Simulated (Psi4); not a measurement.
Run report: SiNH2Cl, excited-state calculation

- system: SiNH2Cl, SMILES N[Si]Cl
- method: TDHF/heavy-aug-cc-pVTZ, RHF (Psi4 1.11)

The geometry comes from this level: PBE0-D4/def2-TZVP (4 decimals).

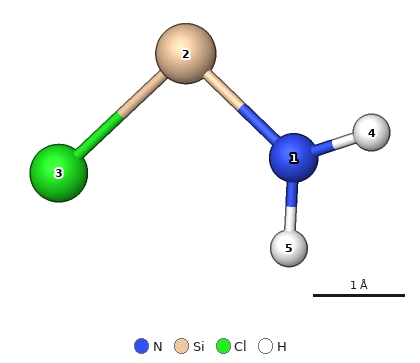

Figure 1. The structure (ball-and-stick view, seen at a tilt; atoms are numbered from 1 in the order of the input).

**Input file (job.py)**
```python
import psi4
from rdkit import Chem

psi4.set_memory(1600000000)
psi4.set_num_threads(1)
psi4.core.set_output_file('output.dat', False)

rd = Chem.SDMolSupplier('clh2nsi.sdf', removeHs=False, sanitize=False)[0]
xyz = rd.GetConformer().GetPositions()
atoms = '\n'.join(f'{a.GetSymbol()} {x:.4f} {y:.4f} {z:.4f}' for a, (x, y, z) in zip(rd.GetAtoms(), xyz))
geom = psi4.geometry('0 1\n' + atoms + '\nno_reorient\nno_com')

options = {'basis': 'heavy-aug-cc-pVTZ', 'reference': 'rhf', 'scf_type': 'df', 'save_jk': True}
psi4.set_options(options)

from psi4.driver.procrouting.response.scf_response import tdscf_excitations
result, w = psi4.energy("scf", return_wfn=True)
states = tdscf_excitations(w, states=3, tda=False)
for k, s in enumerate(states, 1):
    print(f"root {k}: {s['EXCITATION ENERGY'] * 27.211386:.4f} eV  f = {s['OSCILLATOR STRENGTH (LEN)']:.4f}  {s['SYMMETRY']}")
print('E =', round(result, 9))
for k, v in sorted(psi4.core.scalar_variables().items()):
    print(f'{k:45s} {v:18.10f}')
```

**File clh2nsi.sdf**
```

     RDKit          3D

  5  4  0  0  0  0  0  0  0  0999 V2000
   -0.1482    0.5834   -0.2339 N   0  0  0  0  0  0  0  0  0  0  0  0
   -0.1162   -0.3418    1.1926 Si  0  0  0  0  0  3  0  0  0  0  0  0
    0.6490   -2.1245    0.3773 Cl  0  0  0  0  0  0  0  0  0  0  0  0
   -0.4733    1.5386   -0.2274 H   0  0  0  0  0  0  0  0  0  0  0  0
    0.1386    0.2706   -1.1500 H   0  0  0  0  0  0  0  0  0  0  0  0
  2  1  2  0
  3  2  1  0
  4  1  1  0
  5  1  1  0
M  CHG  2   1   1   2  -1
M  END
$$$$
```

Hardware: 1 thread of Intel Xeon (Granite Rapids), 64 GiB of memory available, shared host.

Launch command:
```bash
python job.py
```

**Output**
```
=> Loading Basis Set <=

    Name: HEAVY-AUG-CC-PVTZ
    Role: ORBITAL
    Keyword: BASIS

         ---------------------------------------------------------
                                   SCF
                              RHF Reference
                        1 Threads,   1525 MiB Core
         ---------------------------------------------------------

  ==> Geometry <==

    Molecular point group: c1
    Full point group: C1

    Geometry (in Angstrom), charge = 0, multiplicity = 1:

       Center              X                  Y                   Z               Mass
    ------------   -----------------  -----------------  -----------------  -----------------
         N           -0.148200000000     0.583400000000    -0.233900000000    14.003074004430
         SI          -0.116200000000    -0.341800000000     1.192600000000    27.976926534650
         CL           0.649000000000    -2.124500000000     0.377300000000    34.968852682000
         H           -0.473300000000     1.538600000000    -0.227400000000     1.007825032230
         H            0.138600000000     0.270600000000    -1.150000000000     1.007825032230

  Running in c1 symmetry.

  Rotational constants: A =      0.46350  B =      0.08666  C =      0.07301 [cm^-1]
  Rotational constants: A =  13895.33329  B =   2597.87184  C =   2188.68264 [MHz]
  Nuclear repulsion =  131.390318799166209

  Charge       = 0
  Multiplicity = 1
  Electrons    = 40
  Nalpha       = 20
  Nbeta        = 20

  ==> Algorithm <==

  SCF Algorithm Type is DF.
  DIIS enabled.
  MOM disabled.
  Fractional occupation disabled.
  Guess Type is SAD.
  Energy threshold   = 1.00e-06
  Density threshold  = 1.00e-06
  Integral threshold = 1.00e-12

  ==> Primary Basis <==

  Basis Set: HEAVY-AUG-CC-PVTZ
    Blend: HEAVY-AUG-CC-PVTZ
    Number of shells: 58
    Number of basis functions: 174
    Number of Cartesian functions: 203
    Spherical Harmonics?: true
    Max angular momentum: 3

   => Loading Basis Set <=

    Name: (HEAVY-AUG-CC-PVTZ AUX)
    Role: JKFIT
    Keyword: DF_BASIS_SCF

  ==> Integral Setup <==

  DFHelper Memory: AOs need 0.111 GiB; user supplied 1.118 GiB.
  SCF_SUBTYPE=INCORE selected. In-core MEM_DF algorithm will be used.
  Using in-core AOs.

  ==> MemDFJK: Density-Fitted J/K Matrices <==

    J tasked:                   Yes
    K tasked:                   Yes
    wK tasked:                   No
    Memory [MiB]:              1144
    Algorithm:                 Core
    Schwarz Cutoff:           1E-12
    Mask sparsity (%):       0.1255
    Fitting Condition:        1E-10

   => Auxiliary Basis Set <=

  Basis Set: (HEAVY-AUG-CC-PVTZ AUX)
    Blend: HEAVY-AUG-CC-PVTZ-JKFIT
    Number of shells: 134
    Number of basis functions: 456
    Number of Cartesian functions: 561
    Spherical Harmonics?: true
    Max angular momentum: 4

  Minimum eigenvalue in the overlap matrix is 2.0377061233E-04.
  Reciprocal condition number of the overlap matrix is 2.6068186196E-05.
    Using symmetric orthogonalization.

  ==> Pre-Iterations <==

  SCF Guess: Superposition of Atomic Densities via on-the-fly atomic UHF (no occupation information).

   -------------------------
    Irrep   Nso     Nmo
   -------------------------
     A        174     174
   -------------------------
    Total     174     174
   -------------------------

  ==> Iterations <==

                           Total Energy        Delta E     RMS |[F,P]|

   @DF-RHF iter SAD:  -803.45556826645725   -8.03456e+02   0.00000e+00
   @DF-RHF iter   1:  -804.06188215897498   -6.06314e-01   2.76407e-03 DIIS/ADIIS
   @DF-RHF iter   2:  -804.12980566353701   -6.79235e-02   1.64050e-03 DIIS/ADIIS
   @DF-RHF iter   3:  -804.16263331190180   -3.28276e-02   2.01412e-04 DIIS/ADIIS
   @DF-RHF iter   4:  -804.16359857197676   -9.65260e-04   5.69653e-05 DIIS
   @DF-RHF iter   5:  -804.16367946940750   -8.08974e-05   1.23803e-05 DIIS
   @DF-RHF iter   6:  -804.16368560827630   -6.13887e-06   4.05697e-06 DIIS
   @DF-RHF iter   7:  -804.16368639640643   -7.88130e-07   1.27667e-06 DIIS
   @DF-RHF iter   8:  -804.16368649858452   -1.02178e-07   3.49650e-07 DIIS
  Energy and wave function converged.

  ==> Post-Iterations <==

    Orbital Energies [Eh]
    ---------------------

    Doubly Occupied:

       1A   -104.816941     2A    -68.826088     3A    -15.571018
       4A    -10.543395     5A     -8.009720     6A     -8.008817
       7A     -8.008627     8A     -6.167870     9A     -4.270066
      10A     -4.269800    11A     -4.268934    12A     -1.168220
      13A     -1.078005    14A     -0.700568    15A     -0.689929
      16A     -0.545439    17A     -0.481367    18A     -0.463163
      19A     -0.435169    20A     -0.354440

    Virtual:

      21A      0.037232    22A      0.039056    23A      0.050955
      24A      0.064075    25A      0.084076    26A      0.107234
      27A      0.119212    28A      0.128275    29A      0.132582
      30A      0.141049    31A      0.152675    32A      0.159546
      33A      0.163982    34A      0.198772    35A      0.201927
      36A      0.215731    37A      0.233688    38A      0.240860
      39A      0.259743    40A      0.295741    41A      0.302754
      42A      0.341269    43A      0.364833    44A      0.366004
      45A      0.400023    46A      0.403107    47A      0.407718
      48A      0.437732    49A      0.449088    50A      0.455212
      51A      0.489564    52A      0.505531    53A      0.524972
      54A      0.540730    55A      0.551890    56A      0.558933
      57A      0.578107    58A      0.602614    59A      0.623514
      60A      0.624904    61A      0.643239    62A      0.646139
      63A      0.656606    64A      0.665842    65A      0.700759
      66A      0.716848    67A      0.735415    68A      0.755058
      69A      0.793564    70A      0.810163    71A      0.926821
      72A      0.931028    73A      0.951048    74A      0.957625
      75A      0.959542    76A      0.992193    77A      0.993633
      78A      1.033112    79A      1.052982    80A      1.070606
      81A      1.121693    82A      1.174662    83A      1.179321
      84A      1.214196    85A      1.236371    86A      1.264354
      87A      1.303601    88A      1.307909    89A      1.328934
      90A      1.331793    91A      1.349808    92A      1.372446
      93A      1.377524    94A      1.419071    95A      1.425915
      96A      1.451553    97A      1.467868    98A      1.488143
      99A      1.515828   100A      1.538170   101A      1.555518
     102A      1.604939   103A      1.686977   104A      1.712006
     105A      1.729931   106A      1.749541   107A      1.786620
     108A      1.795512   109A      1.798964   110A      1.909020
     111A      1.932792   112A      1.956055   113A      1.990652
     114A      2.057723   115A      2.115173   116A      2.161327
     117A      2.205994   118A      2.207381   119A      2.410720
     120A      2.514275   121A      2.570603   122A      2.594469
     123A      2.642821   124A      2.692269   125A      2.747984
     126A      2.758325   127A      2.838817   128A      2.887917
     129A      2.986660   130A      3.085809   131A      3.107886
     132A      3.142606   133A      3.181372   134A      3.210565
     135A      3.285937   136A      3.293837   137A      3.322571
     138A      3.417693   139A      3.577765   140A      3.616689
     141A      3.761622   142A      3.777019   143A      3.918380
     144A      4.063726   145A      4.081873   146A      4.120873
     147A      4.216485   148A      4.284152   149A      4.308095
     150A      4.392386   151A      4.503473   152A      4.554336
     153A      4.615802   154A      4.650509   155A      4.701194
     156A      4.736661   157A      4.838186   158A      5.007390
     159A      5.058607   160A      5.109815   161A      5.136751
     162A      5.166251   163A      5.358916   164A      5.713355
     165A      5.952998   166A      6.058202   167A      6.077991
     168A      6.118938   169A      6.265804   170A      6.454681
     171A      6.523622   172A      6.612636   173A      7.425462
     174A     13.996223

    Final Occupation by Irrep:
              A
    DOCC [    20 ]
    NA   [    20 ]
    NB   [    20 ]

  @DF-RHF Final Energy:  -804.16368649858452

   => Energetics <=

    Nuclear Repulsion Energy =            131.3903187991662094
    One-Electron Energy =               -1373.7528500847115538
    Two-Electron Energy =                 438.1988447869608763
    Total Energy =                       -804.1636864985845250

Computation Completed

Properties will be evaluated at   0.000000,   0.000000,   0.000000 [a0]

Properties computed using the SCF density matrix

 Multipole Moments:

 ------------------------------------------------------------------------------------
     Multipole            Electronic (a.u.)      Nuclear  (a.u.)        Total (a.u.)
 ------------------------------------------------------------------------------------

 L = 1.  Multiply by 2.5417464519 to convert [e a0] to [Debye]
 Dipole X            :        -15.4099212           15.1822487           -0.2276725
 Dipole Y            :         67.0903438          -66.1568550            0.9334888
 Dipole Z            :        -38.4254307           37.9755583           -0.4498725
 Magnitude           :                                                    1.0609530

 ------------------------------------------------------------------------------------

	total time  =          2 seconds =       0.03 minutes

******************************************************************************************
**********                               WARNING                                **********
**********       The names of excited state variables changed between 1.5       **********
**********     and 1.6. For a quick solution, remove the symmetry specifier     **********
**********   from the variable name. For full details, see 'Notes on Psivars'   **********
**********                        in the documentation.                         **********
******************************************************************************************

         ---------------------------------------------------------
                         TDSCF excitation energies
         ---------------------------------------------------------

  ==> Options <==

     Residual threshold  : 1.0000e-04
     Initial guess       : denominators
     Reference           : RHF
     Solver type         : RPA (Hamiltonian)

  ==> Requested Excitations <==

      3 singlet states with A symmetry

  ==> Seeking the lowest 3 singlet states with A symmetry

                        Generalized Hamiltonian Solver

  ==> Options <==

    Max number of iterations        = 60
    Eigenvector tolerance           = 1.0000e-04
    Max number of expansion vectors = 600

  => Iterations <=
                              Max[D[value]]     Max[|R|]   # vectors
  HamiltonianSolver iter   1:   2.78364e-01  2.40914e-01     12
  HamiltonianSolver iter   2:   1.77241e-02  7.63706e-02     18
  HamiltonianSolver iter   3:   1.52133e-03  3.20795e-02     24
  HamiltonianSolver iter   4:   1.32268e-03  5.68408e-02     30
  HamiltonianSolver iter   5:   1.49099e-03  4.81602e-02     36
  HamiltonianSolver iter   6:   7.87877e-04  4.24319e-02     42
  HamiltonianSolver iter   7:   3.73365e-04  2.17910e-02     48
  HamiltonianSolver iter   8:   7.82399e-05  9.53849e-03     54
  HamiltonianSolver iter   9:   1.07901e-05  3.19344e-03     58
  HamiltonianSolver iter  10:   9.74314e-07  1.08299e-03     62
  HamiltonianSolver iter  11:   7.95227e-08  3.38509e-04     64
  HamiltonianSolver iter  12:   5.40664e-09  8.04791e-05     66      Converged

******************************************************************************************
**********                               WARNING                                **********
**********  Length-gauge rotatory strengths are **NOT** gauge-origin invariant  **********
******************************************************************************************

                                    Excitation Energy         Total Energy        Oscillator Strength             Rotatory Strength
     #   Sym: GS->ES (Trans)        au              eV              au          au (length)    au (velocity)    au (length)    au (velocity)
    ---- -------------------- --------------- --------------- --------------- --------------- --------------- --------------- ---------------
     1        A->A (1 A)       0.17671         4.80860        -803.98697       0.0882          0.0844         -0.0000         -0.0000
     2        A->A (1 A)       0.24261         6.60169        -803.92108       0.2674          0.2753          0.0000         -0.0000
     3        A->A (1 A)       0.26509         7.21339        -803.89860       0.2298          0.2316          0.0000          0.0000

Contributing excitations and de-excitations
Only contributions with abs(coeff) > 1.00e-01 will be printed:

Excited State    1 (1 A):   0.17671 au   257.84 nm f = 0.0882
  Sums of squares: Xssq =  1.013803e+00; Yssq =  1.380275e-02; Xssq - Yssq =  1.000000e+00
     20a  ->  21a    -0.803101 (64.497%)
     20a  ->  25a    -0.572775 (32.807%)

Excited State    2 (1 A):   0.24261 au   187.81 nm f = 0.2674
  Sums of squares: Xssq =  1.004120e+00; Yssq =  4.120369e-03; Xssq - Yssq =  1.000000e+00
     19a  ->  21a     0.166423 ( 2.770%)
     19a  ->  25a     0.108752 ( 1.183%)
     20a  ->  22a     0.628539 (39.506%)
     20a  ->  23a    -0.436965 (19.094%)
     20a  ->  26a    -0.222431 ( 4.948%)
     20a  ->  28a    -0.142053 ( 2.018%)
     20a  ->  29a    -0.513132 (26.330%)
     20a  ->  39a     0.103526 ( 1.072%)

Excited State    3 (1 A):   0.26509 au   171.88 nm f = 0.2298
  Sums of squares: Xssq =  1.001188e+00; Yssq =  1.188172e-03; Xssq - Yssq =  1.000000e+00
     19a  ->  21a     0.215985 ( 4.665%)
     19a  ->  25a     0.144814 ( 2.097%)
     20a  ->  22a     0.417475 (17.429%)
     20a  ->  23a     0.614048 (37.706%)
     20a  ->  24a    -0.411715 (16.951%)
     20a  ->  32a    -0.353404 (12.489%)
     20a  ->  33a    -0.186043 ( 3.461%)

******************************************************************************************
**********                               WARNING                                **********
**********       The names of excited state variables changed between 1.5       **********
**********     and 1.6. For a quick solution, remove the symmetry specifier     **********
**********   from the variable name. For full details, see 'Notes on Psivars'   **********
**********                        in the documentation.                         **********
******************************************************************************************
```

**Standard output**
```
root 1: 4.8086 eV  f = 0.0882  A
root 2: 6.6017 eV  f = 0.2674  A
root 3: 7.2134 eV  f = 0.2298  A
E = -804.163686499
CURRENT ENERGY                                   -804.1636864986
CURRENT REFERENCE ENERGY                         -804.1636864986
DD SOLVATION ENERGY                                 0.0000000000
HF KINETIC ENERGY                                 804.0520282678
HF POTENTIAL ENERGY                             -1608.2157147664
HF TOTAL ENERGY                                  -804.1636864986
HF VIRIAL RATIO                                     2.0001388694
NUCLEAR REPULSION ENERGY                          131.3903187992
ONE-ELECTRON ENERGY                             -1373.7528500847
PCM POLARIZATION ENERGY                             0.0000000000
PE ENERGY                                           0.0000000000
SCF ITERATION ENERGY                             -804.1636864986
SCF ITERATIONS                                      8.0000000000
SCF TOTAL ENERGY                                 -804.1636864986
TWO-ELECTRON ENERGY                               438.1988447870
```

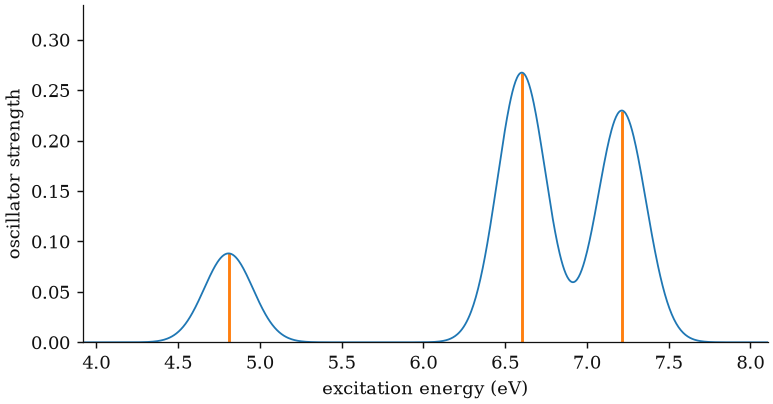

Figure 2. Computed excitations as sticks (degenerate states added up, dark ones marked on the axis), with a Gaussian envelope of 0.35 eV full width at half maximum, scaled to the tallest. Of the 3 states the lowest lies at 4.81 eV (f = 0.088); the strongest line is at 6.60 eV, or 188 nm (f = 0.267).

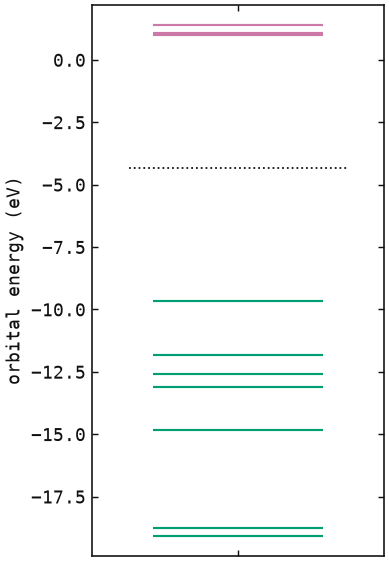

Figure 3. Orbital energies near the frontier; the dotted line parts filled from empty levels, and levels within 0.02 eV of each other stand side by side. Highest filled −9.64 eV, lowest empty 1.01 eV, 10.65 eV apart.

**Results in brief**

- outcome: converged
- total energy: −804.163686 hartree
- basis functions: 174
- HOMO: −9.64 eV
- LUMO: 1.01 eV
- dipole moment: 2.70 D
- lowest excitation: 4.81 eV
- wall time: 7.8 s
- peak memory: 0.41 GiB
